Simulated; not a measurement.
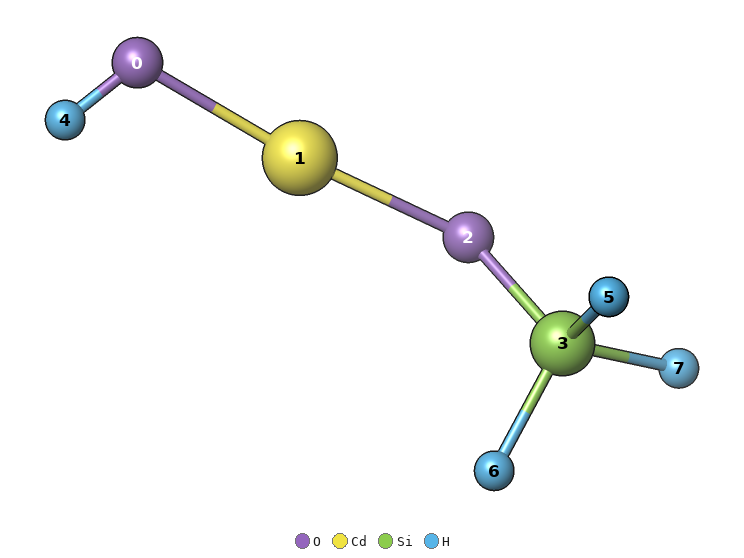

Starting geometry of the run. Atoms are numbered from 0, in the order of the input.

Input file:

```yaml
crystal:
  periodic: [false, false, false]
  atoms:
    - {symbol: O, position_ang: [0.403904, 2.572755, -2.278414]}
    - {symbol: Cd, position_ang: [0.179835, 0.913714, -1.273042]}
    - {symbol: O, position_ang: [0.067571, -0.831523, -0.405971]}
    - {symbol: Si, position_ang: [-0.058577, -1.336796, 1.132012]}
    - {symbol: H, position_ang: [-0.287863, 3.211337, -2.090008]}
    - {symbol: H, position_ang: [1.116193, -0.923325, 1.957107]}
    - {symbol: H, position_ang: [-1.273887, -0.784534, 1.804279]}
    - {symbol: H, position_ang: [-0.147185, -2.821638, 1.154027]}
basis:
  gaussian: {orbitals: def2-SVP}
hamiltonian: {xc: {name: PBE}, dispersion: d3bj}
md: {timestep: 0.5 fs, n_steps: 50, ensemble: nve, temperature: 700, initial_velocities: maxwell_boltzmann, seed: 800}
```

Command:

```sh
dft run in.yaml --threads 4 --pin off --events-out ev --progress --plain --max-ram 10444MiB
```

What the program printed (its end):

```
mean field -16587.39574616 eV, -609.5755503307 hartree, gradient 2.2e-5 eV, S^2 0.000000; 1 other end points of the search recorded, 0 dependent functions left out
the calculation of the forces begins
reference -16587.39579297 eV, -609.5755520510 hartree; 27, 27 occupied and 70, 70 virtual orbitals, 1022 factors
md step    50: t =    25.00 fs  T =   601.2 K  F+E_penalty+E_count = -16587.53531648 eV  E_kin = 0.466265 eV  conserved = -16587.06905193 eV  (28 SCF iters)
Total energy: -16587.53536329 eV, -609.5806811655 hartree
Atom 0 at     0.459467     2.568664    -2.381991 Å, force    -0.459007    -0.166953     0.459598 eV/Å
Atom 1 at     0.177719     0.926372    -1.253231 Å, force     0.048758     0.815447    -0.653856 eV/Å
Atom 2 at    -0.021282    -0.855315    -0.468230 Å, force    -0.056133    -0.503147     1.029428 eV/Å
Atom 3 at    -0.036538    -1.360431     1.151781 Å, force     0.165911    -1.038828    -0.530296 eV/Å
Atom 4 at    -0.322187     3.162388    -2.259077 Å, force     0.408555    -0.331343    -0.024558 eV/Å
Atom 5 at     1.024204    -0.627518     1.990268 Å, force    -0.357375    -0.207818    -0.169601 eV/Å
Atom 6 at    -1.415370    -1.232317     1.814626 Å, force     0.393512     0.152039    -0.158182 eV/Å
Atom 7 at     0.270913    -2.931254     1.151576 Å, force    -0.144222     1.280604     0.047466 eV/Å
Dipole moment:    -0.217122     0.343391     0.084891 e Å
```

The calculation finished and met its thresholds.

Time and hardware: the run behind this (8 atoms in its input) took 51 s of wall time on 4 threads of Arm Neoverse V1. The host was shared, and the program was a development build.
